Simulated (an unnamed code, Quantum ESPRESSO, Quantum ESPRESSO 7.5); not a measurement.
## honeycomb PN, 2 layers, AB stacking: response to a perpendicular field

Aim: how honeycomb PN, 2 layers, AB stacking screens a field along its normal, and what the field does to its bands.

Method: plane-wave DFT, vdW-DF-cx, GBRV ultrasoft pseudopotentials made under PBE (geometry and cross-check by the unnamed code with PAW datasets; geometry under PBE-D3(BJ)), in Quantum ESPRESSO 7.5.

## (1) Set-up

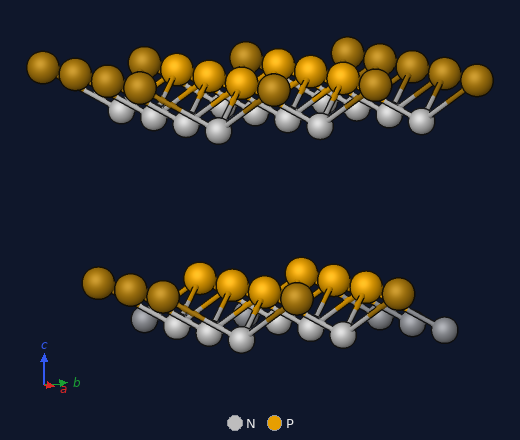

The starting structure, seen from the side, with the c axis up (nitrogen light grey, phosphorus orange). 3×2×1 cells are drawn. Some periodic images of atoms are drawn too.

The cell holds 4 atoms: 2 N and 2 P. Cell: a = 2.730 Å, b = 2.730 Å, c = 22.020 Å, α = 90.0°, β = 90.0°, γ = 120.0°. It derives from PN. Vacuum lies along c.

This sheet is a model structure: its symmetry is held, and its stability is not tested here.

## (2) Geometry from the unnamed code

A relaxation in the unnamed code fixes the structure of this slab for the runs on it.

File input.yaml:

```yaml
crystal:
  lattice:
    - [2.73, 0.0, 0.0]
    - [-1.365, 2.3642493523, 0.0]
    - [0.0, 0.0, 22.02]
  atoms:
    - { symbol: "N", position: [0.6666666667, 0.3333333333, 0.3860127157] }
    - { symbol: P, position: [0.3333333333, 0.6666666667, 0.4250681199] }
    - { symbol: "N", position: [0.0, 0.0, 0.5749318801] }
    - { symbol: P, position: [0.6666666667, 0.3333333333, 0.6139872843] }
kpoints:
  mp_grid: { grid: [12, 12, 1] }
hamiltonian:
  xc: pbe
  dispersion: d3bj
scf:
  occupations: { method: fermi_dirac, width: 0.05 }
  convergence: { dr2_threshold: 1.0e-08 }
efield:
  axis: 3
  dipole_correction: true
  ramp_position: 0.97
  ramp_width: 0.04
relax:
  f_tol: 0.01
  cell: { fix: [c, alpha, beta] }
output:
  write_potential: true
  write_density: true
  volumetric_format: npy
```

On the command line:

```console
> dft run input.yaml --threads 4 --pin off --max-ram 8192MiB --backend cpu --events-out ev --progress --plain --runs-dir out
```

Numbers of over 12 decimals in the logs are rounded to 6 here.

Output:

```text
Warning: relax.cell: scf.convergence.dr2_threshold = 1e-8 eV is looser than the 4e-10 eV advised for a relaxation that steers and ends on the stress (1e-10 eV for each atom of the cell: 4). What an SCF threshold leaves in a stress goes as its square root, and in the free energy as the threshold itself, and one threshold admits the most on a small cell: [figures from the program's tests cut] Set scf.convergence.dr2_threshold to 4e-10 eV or tighter. The threshold is an SCF's pass mark: one that does not reach it within its budget of iterations ends unconverged, or closes short of it on a stop that the run arms, and scf.convergence.dr2_threshold's page says what that costs each kind of run
Engine: dft, aarch64-unknown-linux-gnu
Pseudopotentials: kind: paw
Pseudopotential: N, paw, valence charge 5, recommended cutoff 420 eV (normal), N.paw
Pseudopotential: P, paw, valence charge 5, recommended cutoff 420 eV (normal), P.paw
Functional definition: PBE
  parameter kappa = 0.804
  parameter beta = 0.066725
  exchange = pbe_x(kappa = kappa, mu = beta*pi^2/3)
  correlation = pbe_c(beta = beta)
Crystal: 4 atoms, lattice volume = 142.126 Å³
Basis set: ecut = 420 eV, 2803 PW (Γ), exchange–correlation on 40×40×300 points (8 copies of the dense FFT grid, shifted against one another)
Bands: 14, of which v1, the nominal top of the filled ones, is band 10 counted from 1 (9 counted from 0)
Symmetry: 6 space group operations
Space group: P3m1 (ITA 156), of the structure as read, at distance tolerance 5.2e-5 Å
k-points: 19 of 144 (time reversal used)
Non-local potential: N, projectors of the file, l = 0: 2, l = 1: 2, l = 2: 1
Non-local potential: P, projectors of the file, l = 0: 2, l = 1: 2, l = 2: 2
PAW form: soft (Blöchl's): semilocal exchange-correlation on the pseudo side does not see the compensation charge
PAW one-centre angular grid: N, 110 points (default); XC on 64 Gauss nodes
PAW one-centre angular grid: P, 110 points (default); XC on 64 Gauss nodes
Initial density: superposition of atomic densities (neutral atoms: chi_scale 0, normalization atom), corrected by the library's trained network
Initial wavefunctions: pseudopotential atomic-orbital guess
Functional: x = pbe(κ = 0.804, μ = 0.219515), c = pbe(β = 0.066725)
SCF iter   1: F=—  HF=-2278.880091 eV  |F-HF|=—  |Δ(HF+E_count)|=         —  Δρ=6.50e-3  dr2=8.33e-2  ethr=1.77e-3  p=0.053 e·Å  D=6.69e-2 V/Å  ΔV_dip=-1.47 eV  dr2_dipole=6.74e-3  V_vac-E_F(+/−)=4.79/6.26 eV  ⟨swp⟩=9.2  Hψ=2313  notcnv=0
efield: sawtooth ramp at fractional position 0.9700 (set: `efield.ramp_position`, or a place that a band, a saddle search or an elastic batch's reference lends), width 0.0400; the density the first Hamiltonian is built on has a dipole p = 0.053 e·Å; the dipole correction subtracts the counter field D = 6.69e-2 V/Å, which shifts the + side's vacuum level by -1.47 eV against the − side's; the planar-averaged density in the ramp window peaks in size at 7.3e-5 e/Å³
preconditioner: auto → none  [insulator: Δε(μ)=0.702 eV  Ē_g=12.085 eV  σ=0.050 eV  W_gap=1.00  n_scr=12 (ndim 8)  ℏωp=13.9 eV  f_vac=0.604  D(μ)=0.00/eV (n_scr^D=0)  ε∞_Penn≈2.3]
SCF iter   2: F=—  HF=-2278.883775 eV  |F-HF|=—  |Δ(HF+E_count)|=   3.68e-3  Δρ=6.01e-3  dr2=1.18e-1  ethr=4.17e-4  p=0.001 e·Å  D=1.37e-3 V/Å  ΔV_dip=-0.03 eV  dr2_dipole=3.26e-2  V_vac-E_F(+/−)=5.94/5.97 eV  ⟨swp⟩=4.4  Hψ=792  notcnv=0
SCF iter   3: F=—  HF=-2278.859938 eV  |F-HF|=—  |Δ(HF+E_count)|=   2.38e-2  Δρ=2.14e-3  dr2=8.19e-3  ethr=4.17e-4  p=0.048 e·Å  D=6.16e-2 V/Å  ΔV_dip=-1.36 eV  dr2_dipole=8.05e-4  V_vac-E_F(+/−)=5.21/6.57 eV  ⟨swp⟩=3.2  Hψ=648  notcnv=0
SCF iter   4: F=—  HF=-2278.859043 eV  |F-HF|=—  |Δ(HF+E_count)|=   8.94e-4  Δρ=8.30e-4  dr2=5.53e-4  ethr=4.10e-5  p=0.046 e·Å  D=5.85e-2 V/Å  ΔV_dip=-1.29 eV  dr2_dipole=1.11e-7  V_vac-E_F(+/−)=5.33/6.62 eV  ⟨swp⟩=2.9  Hψ=500  notcnv=0
SCF iter   5: F=—  HF=-2278.859308 eV  |F-HF|=—  |Δ(HF+E_count)|=   2.65e-4  Δρ=3.14e-4  dr2=4.21e-4  ethr=2.76e-6  p=0.049 e·Å  D=6.26e-2 V/Å  ΔV_dip=-1.38 eV  dr2_dipole=2.99e-7  V_vac-E_F(+/−)=5.35/6.72 eV  ⟨swp⟩=2.4  Hψ=524  notcnv=0
SCF iter   6: F=—  HF=-2278.859247 eV  |F-HF|=—  |Δ(HF+E_count)|=   6.11e-5  Δρ=8.24e-5  dr2=5.94e-6  ethr=2.11e-6  p=0.049 e·Å  D=6.26e-2 V/Å  ΔV_dip=-1.38 eV  dr2_dipole=5.03e-7  V_vac-E_F(+/−)=5.33/6.71 eV  ⟨swp⟩=2.0  Hψ=342  notcnv=0
SCF iter   7: F=—  HF=-2278.859243 eV  |F-HF|=—  |Δ(HF+E_count)|=   3.66e-6  Δρ=3.11e-5  dr2=7.05e-7  ethr=2.97e-8  p=0.049 e·Å  D=6.30e-2 V/Å  ΔV_dip=-1.39 eV  dr2_dipole=6.02e-9  V_vac-E_F(+/−)=5.33/6.72 eV  ⟨swp⟩=2.8  Hψ=566  notcnv=0
SCF iter   8: F=—  HF=-2278.859245 eV  |F-HF|=—  |Δ(HF+E_count)|=   2.14e-6  Δρ=6.32e-6  dr2=3.50e-8  ethr=3.53e-9  p=0.050 e·Å  D=6.31e-2 V/Å  ΔV_dip=-1.39 eV  dr2_dipole=1.42e-11  V_vac-E_F(+/−)=5.33/6.72 eV  ⟨swp⟩=2.8  Hψ=482  notcnv=0
SCF iter   9: F=-2278.859246 eV  HF=-2278.859246 eV  |F-HF|=1.76e-8  |Δ(HF+E_count)|=   2.86e-8  Δρ=1.98e-6  dr2=3.80e-9  ethr=5.00e-11  p=0.050 e·Å  D=6.31e-2 V/Å  ΔV_dip=-1.39 eV  dr2_dipole=6.52e-10  V_vac-E_F(+/−)=5.33/6.72 eV  ⟨swp⟩=10.7  Hψ=2053  notcnv=0
SCF 1 converged in 9 iterations: F = -2278.859246 eV  dr2 = 3.80e-9
  greatest PAW one-centre occupation: 0.811 electrons in one spin orbital (limit 2), on the N atom at site 2 (counted from 0), in its partial waves of l = 0
relax step   1: F+E_penalty+E_count = -2278.85924554 eV  Δ(F+E_penalty+E_count) = +0.000e0 eV  max|allowed force component| = 1.293e-1 eV/Å  Δτ_max = 0.0000 Å  P = -0.412 GPa  Ω = 142.126 Å³  fix = [c, alpha, beta]  reactions: c +0.345 GPa  (9 SCF iters, accepted)
Crystal: 4 atoms, lattice volume = 140.759 Å³
Basis set: ecut = 420 eV, 2779 PW (Γ), exchange–correlation on 40×40×300 points (8 copies of the dense FFT grid, shifted against one another)
Initial density: handed on by an earlier stage of this run
Initial wavefunctions: those handed on with the density
iter 1 solved again at ethr=1.49e-3 eV; its pass at ethr=3.10e-3 eV (dr2=2.97e-1 eV) is discarded
SCF iter   1: F=—  HF=-2278.900371 eV  |F-HF|=—  |Δ(HF+E_count)|=         —  Δρ=2.20e-2  dr2=2.96e-1  ethr=1.49e-3  p=0.049 e·Å  D=6.31e-2 V/Å  ΔV_dip=-1.39 eV  dr2_dipole=1.81e-3  V_vac-E_F(+/−)=5.47/6.86 eV  ⟨swp⟩=1.0  Hψ=2756  notcnv=0
[...]
relax step   4: F+E_penalty+E_count = -2278.86766168 eV  Δ(F+E_penalty+E_count) = -2.532e-4 eV  max|allowed force component| = 1.251e-2 eV/Å  Δτ_max = 0.0295 Å  P = -0.055 GPa  Ω = 140.640 Å³  energy of the carried Pulay correction = +1.233e-3 eV  fix = [c, alpha, beta]  reactions: c -0.009 GPa  (9 SCF iters, accepted)
[...]
relax step   5: F+E_penalty+E_count = -2278.86778798 eV  Δ(F+E_penalty+E_count) = -1.263e-4 eV  max|allowed force component| = 7.244e-3 eV/Å  Δτ_max = 0.0095 Å  P = -0.036 GPa  Ω = 140.572 Å³  energy of the carried Pulay correction = +1.289e-3 eV  fix = [c, alpha, beta]  reactions: c -0.025 GPa  (8 SCF iters, accepted)
[...]
relax step   6: F+E_penalty+E_count = -2278.86665736 eV  Δ(F+E_penalty+E_count) = +1.131e-3 eV  max|allowed force component| = 7.397e-3 eV/Å  Δτ_max = 0.0000 Å  P = -0.049 GPa  Ω = 140.572 Å³  fix = [c, alpha, beta]  reactions: c -0.018 GPa  stress off target by 6.50e-2 GPa on what of the cell is left free  SCF on the basis re-selected at this cell (its energy is not comparable with the rows above)  (4 SCF iters)
[...]
relax step   7: F+E_penalty+E_count = -2278.86674100 eV  Δ(F+E_penalty+E_count) = -8.364e-5 eV  max|allowed force component| = 4.046e-2 eV/Å  Δτ_max = 0.0014 Å  P = +0.061 GPa  Ω = 140.402 Å³  energy of the carried Pulay correction = +1.339e-4 eV  fix = [c, alpha, beta]  (7 SCF iters, rejected (line search))
[...]
relax step   8: F+E_penalty+E_count = -2278.86674629 eV  Δ(F+E_penalty+E_count) = -8.893e-5 eV  max|allowed force component| = 1.676e-3 eV/Å  Δτ_max = 0.0003 Å  P = -0.012 GPa  Ω = 140.487 Å³  energy of the carried Pulay correction = +6.706e-5 eV  fix = [c, alpha, beta]  reactions: c -0.008 GPa  (7 SCF iters, accepted)
iter 1 solved again at ethr=9.38e-7 eV; its pass at ethr=3.10e-3 eV (dr2=1.88e-4 eV) is discarded
SCF iter   1: F=—  HF=-2278.866690 eV  |F-HF|=—  |Δ(HF+E_count)|=         —  Δρ=3.07e-6  dr2=7.11e-9  ethr=9.38e-7  p=0.052 e·Å  D=6.73e-2 V/Å  ΔV_dip=-1.48 eV  dr2_dipole=4.23e-11  V_vac-E_F(+/−)=5.31/6.79 eV  ⟨swp⟩=4.2  Hψ=3284  notcnv=0
efield: sawtooth ramp at fractional position 0.9700 (set: `efield.ramp_position`, or a place that a band, a saddle search or an elastic batch's reference lends), width 0.0400; the density the first Hamiltonian is built on has a dipole p = 0.052 e·Å; the dipole correction subtracts the counter field D = 6.73e-2 V/Å, which shifts the + side's vacuum level by -1.48 eV against the − side's; the planar-averaged density in the ramp window peaks in size at 5.6e-7 e/Å³
eigensolver tolerance schedule: the retry pair's looser diagonalisation over-reported the residual by 26389.34 of it (diagonalisation noise at an unbounded share of the residual, at the tolerance the schedule requests for it); recorded, not acted on — ethr = c·dr2/N_el stays at c = 1.0e-1
preconditioner: auto → none  [insulator: Δε(μ)=0.985 eV  Ē_g=12.251 eV  σ=0.050 eV  W_gap=1.00  n_scr=12 (ndim 8)  ℏωp=14.0 eV  f_vac=0.596  D(μ)=0.00/eV (n_scr^D=0)  ε∞_Penn≈2.3]
SCF iter   2: F=—  HF=-2278.866695 eV  |F-HF|=—  |Δ(HF+E_count)|=   5.21e-6  Δρ=3.30e-6  dr2=1.72e-8  ethr=3.56e-11  p=0.052 e·Å  D=6.73e-2 V/Å  ΔV_dip=-1.48 eV  dr2_dipole=1.41e-9  V_vac-E_F(+/−)=5.31/6.79 eV  ⟨swp⟩=16.1  Hψ=2788  notcnv=0
SCF iter   3: F=-2278.866695 eV  HF=-2278.866695 eV  |F-HF|=8.90e-10  |Δ(HF+E_count)|=   2.94e-9  Δρ=1.16e-6  dr2=1.41e-9  ethr=3.56e-11  p=0.052 e·Å  D=6.73e-2 V/Å  ΔV_dip=-1.48 eV  dr2_dipole=3.08e-10  V_vac-E_F(+/−)=5.31/6.79 eV  ⟨swp⟩=7.9  Hψ=1957  notcnv=0
SCF 9 converged in 3 iterations: F = -2278.866695 eV  dr2 = 1.41e-9
relax step   9: F+E_penalty+E_count = -2278.86669488 eV  Δ(F+E_penalty+E_count) = +5.141e-5 eV  max|allowed force component| = 1.711e-3 eV/Å  Δτ_max = 0.0000 Å  P = -0.013 GPa  Ω = 140.487 Å³  fix = [c, alpha, beta]  reactions: c -0.008 GPa  stress off target by 1.52e-2 GPa on what of the cell is left free  SCF on the basis re-selected at this cell (its energy is not comparable with the rows above)  (3 SCF iters)
basis re-selected at this cell: Δ(F+E_penalty+E_count) = +5.141e-5 eV, ΔP = -0.000 GPa vs the last step (what re-selecting the basis moved, of the pressure what is left beyond the Pulay correction that the steps carried, after the strain that the cell walked since its last selection, with what the two solves' SCF thresholds leave and, on support functions, any second-order correction that the steps lacked; it is no m [...]
WARN: The output density's exchange-correlation potential varies sharply where the density is thin. Do not read a vacuum level from v_tot or v_xc, or from such a field of the output density. On a cell that repeats whose density bears no net charge and no dipole along the vacuum's axis use v_es (v_loc + v_h of the components); under efield.dipole_correction with no amplitude use v_es + v_field, which holds any externa [...]
SCF converged after 3 iterations
Free energy (F): -2278.866695 eV
Harris-Foulkes:  -2278.866695 eV  (|F-HF|=8.90e-10)
Internal energy: -2278.866689 eV  (E = F + TS)
E sigma→0 (E₀):  -2278.866692 eV
Entropy (-TS):   -0.000006 eV (-0.002 meV/atom)
Fermi energy:    -1.061479 eV
Dipole field:    D = 0.067266 V/Å  (p = 0.052224 e·Å, saw-weighted, corrected)
Work function:   Φ+ = 5.3133 eV   Φ− = 6.7945 eV
Levels:          The Fermi level and band energies are counted from a zero that moves with the ramp; work functions are not
--- Per-component energies (eV) ---
  E_band       = -187.673055
  E_kinetic    = 406.546148
  E_local      = -9495.587519  (includes V_loc(G=0)·N_el)
  E_nonlocal   = 158.026835
  E_hartree    = 4535.822976
  E_xc         = -244.176363
  E_vxc        = -275.629513  (∫ρ·V_xc dr)
  E_paw        = -1392.305907  (= ΣΔE_a)
  E_vpaw       = -52.382208  (= ΣTr[D̂ρ^β])
  E_aug_tail   = 0.000187  (compensation charges beyond the density's cutoff)
  E_efield     = 0.001756  (sawtooth field / dipole correction)
  E_vefield    = -0.292726  (∫n·V_field dr)
  E_ewald      = 3753.559700
  E_disp       = -0.754503  (pairwise vdW)
  E_smearing   = -0.000006  (= −TS)
  E_closure    = 0.000000  (closes the sum)
  Σ components = -2278.866695   (vs F -2278.866695, Δ=0.00e0)
--- Forces (eV/Å), atoms counted from 1 ---
  atom   1  N     -0.00000000     0.00000000     0.00136663
  atom   2  P      0.00000000     0.00000000    -0.00143817
  atom   3  N      0.00000000     0.00000000     0.00171466
  atom   4  P      0.00000000     0.00000000    -0.00162820
  max |Σ_I F_I| component: 1.49e-5 eV/Å
--- Stress (GPa, compression-positive) ---
       -0.015205       0.000000       0.000000
        0.000000      -0.015205       0.000000
        0.000000       0.000000      -0.008040
  P = ⅓ Tr σ = -0.0128 GPa (-0.128 kbar)
--- Band table (eV; the first three rows and the last of 19) ---
  k-point 0: bands = [... 6 lower, -4.0148, -4.0148, -3.4619, -2.1923, 2.3837, 3.3651, 3.9695, 4.4537]
  k-point 1: bands = [... 6 lower, -4.8098, -4.2038, -3.2871, -2.0471, 2.8036, 3.7665, 3.9549, 4.3024]
  k-point 2: bands = [... 6 lower, -5.4425, -4.6680, -2.9874, -1.8172, 2.4907, 3.2582, 3.9276, 5.0214]
  k-point 18: bands = [... 6 lower, -5.3138, -4.5298, -3.2756, -2.5552, -0.0690, 0.6689, 3.6578, 4.3312]
--- Relaxed structure (7 steps of the walk, 6 accepted, 2 SCFs on fresh bases) ---
  F+E_penalty+E_count = -2278.86669488 eV   max|allowed force component| = 1.711e-3 eV/Å   (the final SCF, on the basis selected at the relaxed cell)
  cell:  # Å, volume = 140.4873 Å³
    - [2.714217, 0, 0]
    - [-1.357108, 2.350581, 0]
    - [0, 0, 22.02]
  atoms:
    - { symbol: N, position: [0.666667, 0.333333, 0.382699] }
    - { symbol: P, position: [0.333333, 0.666667, 0.422177] }
    - { symbol: N, position: [-2.3129646347434483e-17, -1.8503717076008884e-17, 0.577855] }
    - { symbol: P, position: [0.666667, 0.333333, 0.617269] }
```

The job ended after 12 s (4 threads of Arm Neoverse V2, shared host; peak memory 0.46 GiB; 33 s of CPU time).

Relaxation path:

| step | energy less that of the first step (eV) | largest force component (eV/Å) | pressure (GPa) | volume (Å³) |
| --- | --- | --- | --- | --- |
| 1 | 0.0000 | 0.1293 | -0.41 | 142.13 |
| 2 | -0.0034 | 0.0951 | -0.24 | 140.76 |
| 3 | -0.0082 | 0.0819 | -0.12 | 140.56 |
| 4 | -0.0084 | 0.0125 | -0.06 | 140.64 |
| 5 | -0.0085 | 0.0072 | -0.04 | 140.57 |
| 6* | -0.0074 | 0.0074 | -0.05 | 140.57 |
| 7 | -0.0075 | 0.0405 | 0.06 | 140.40 |
| 8 | -0.0075 | 0.0017 | -0.01 | 140.49 |
| 9* | -0.0074 | 0.0017 | -0.01 | 140.49 |

Relaxation steps marked * repeat the geometry before them on a plane-wave basis chosen anew for their cell, so energy and pressure can jump there. Relaxation step 7 was tried and not accepted.

Forces are held to the 6 operations that the run works with; a distortion that breaks them can't arise in this run.

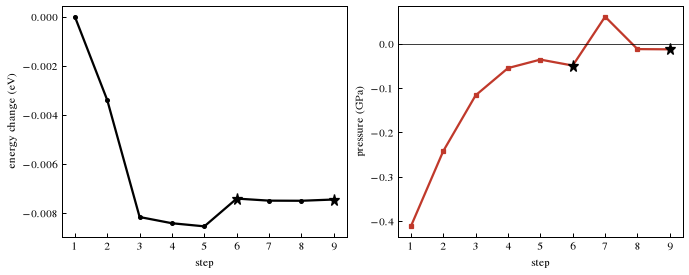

Energy and pressure along the relaxation. Stars mark steps on a basis chosen anew.

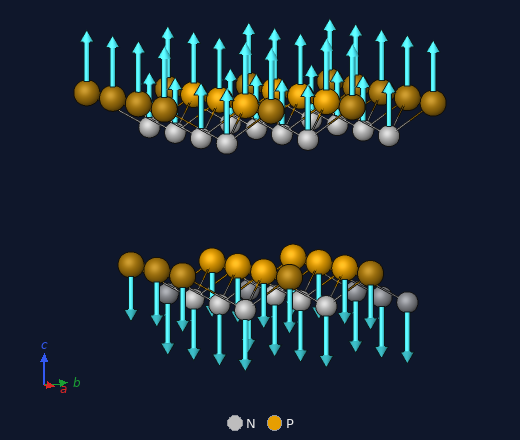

Displacements in the relaxation, exaggerated, measured against the changing cell; the longest in the cell stands for 0.07 Å. 3×2×1 cells are drawn. Some periodic images of atoms are drawn too.

| cell as run | before | after | change |
| --- | --- | --- | --- |
| a (Å) | 2.730 | 2.714 | -0.6 % |
| b (Å) | 2.730 | 2.714 | -0.6 % |

The atoms that moved most (Å, along periodic axes as changes of fractional coordinates times the final cell, across vacuum about the mean position):

| atom | dx | dy | dz | length |
| --- | --- | --- | --- | --- |
| N1 | 0.000 | 0.000 | -0.073 | 0.073 |
| P4 | 0.000 | 0.000 | 0.072 | 0.072 |
| N3 | 0.000 | 0.000 | 0.064 | 0.064 |
| P2 | 0.000 | 0.000 | -0.064 | 0.064 |

Final coordinates:

```xyz
4
Lattice="2.7142 0.0000 0.0000 -1.3571 2.3506 0.0000 0.0000 0.0000 22.0200" Properties=species:S:1:pos:R:3
N     1.3571    0.7835    8.4270
P     0.0000    1.5671    9.2963
N     0.0000    0.0000   12.7244
P     1.3571    0.7835   13.5923
```

This step gave:

| Quantity | Value |
| --- | --- |
| free energy | -2278.8667 eV |
| Fermi energy | -1.061 eV |
| gap by band count | 0.9851 eV |
| symmetry operations | 6 |
| dipole along the normal | 0.05222 e·Å |
| vacuum level at the upper face over a Fermi level inside the gap | 5.313 eV |
| vacuum level at the lower face over a Fermi level inside the gap | 6.794 eV |

[end of part 1 of 6]

[Logs are printed without paths, hosts, clocks, repeated set-up lines and the standing remarks that a program may print on its own settings, such as how far it seeks lower states.]

[Hosts, paths, dates, database ids (printed as entryN), source tags and the programs' standing remarks are cut or masked in the printed files.]

[Maps of the electrostatic potential energy from the unnamed code leave out the sawtooth potential of an applied field or a dipole correction, so their vacuum need not be flat; planar profiles and work functions include it.]
